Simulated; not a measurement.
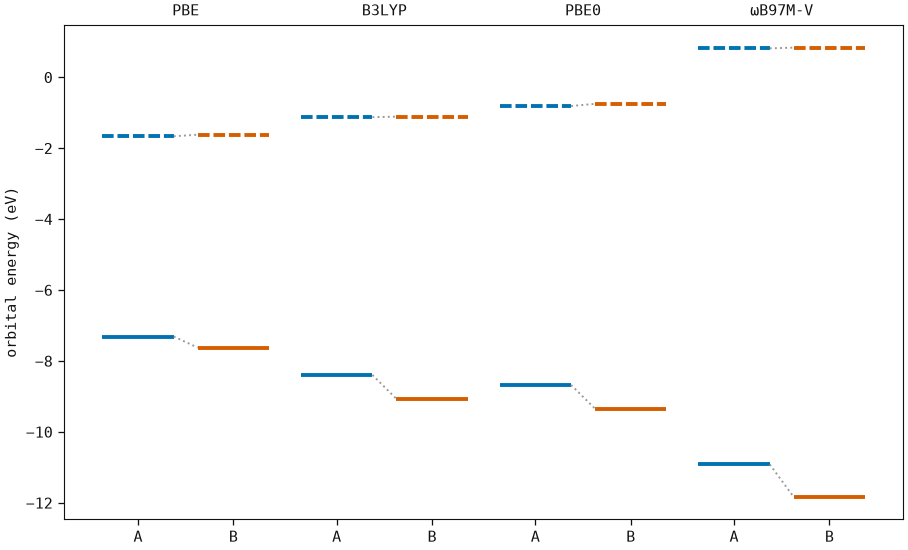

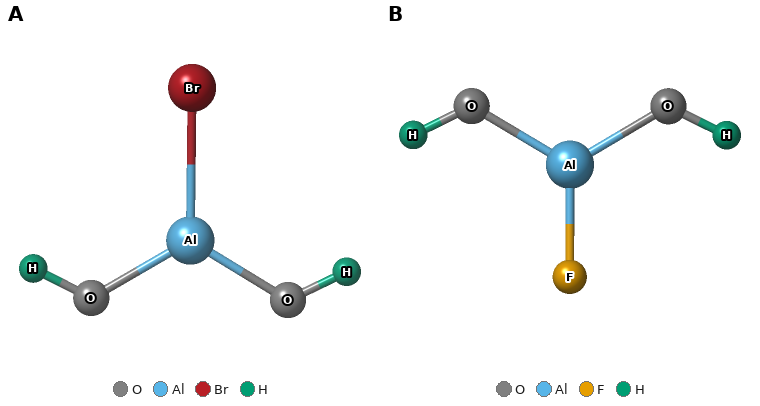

One change: A, AlH₂O₂Br (SMILES [OH][Al]([OH])[Br]), becomes B, AlH₂O₂F (SMILES [OH][Al]([OH])[F]). Br on Al is replaced by F. HOMO (solid) and LUMO (dashed) computed in def2-TZVPP at PBE0-D4/def2-TZVP geometries, both minima by their frequencies, gas phase. Empty levels above zero depend strongly on the basis.

Question: What does the change do to HOMO and LUMO?

Answer: PBE: the HOMO falls by 0.31 eV, the LUMO rises by 0.04 eV, and the separation goes from 5.65 to 6.00 eV. B3LYP: the HOMO falls by 0.67 eV, the LUMO hardly moves, and the separation goes from 7.27 to 7.95 eV. PBE0: the HOMO falls by 0.66 eV, the LUMO rises by 0.06 eV, and the separation goes from 7.87 to 8.59 eV. ωB97M-V: the HOMO falls by 0.92 eV, the LUMO rises by 0.02 eV, and the separation goes from 11.73 to 12.67 eV.

Question: Do the functionals agree on the effect?

Answer: They agree on the direction for both levels; the HOMO shift lies between −0.92 and −0.31 eV and the LUMO shift between 0.01 and 0.06 eV, while the separations themselves differ by up to 6.7 eV between functionals.
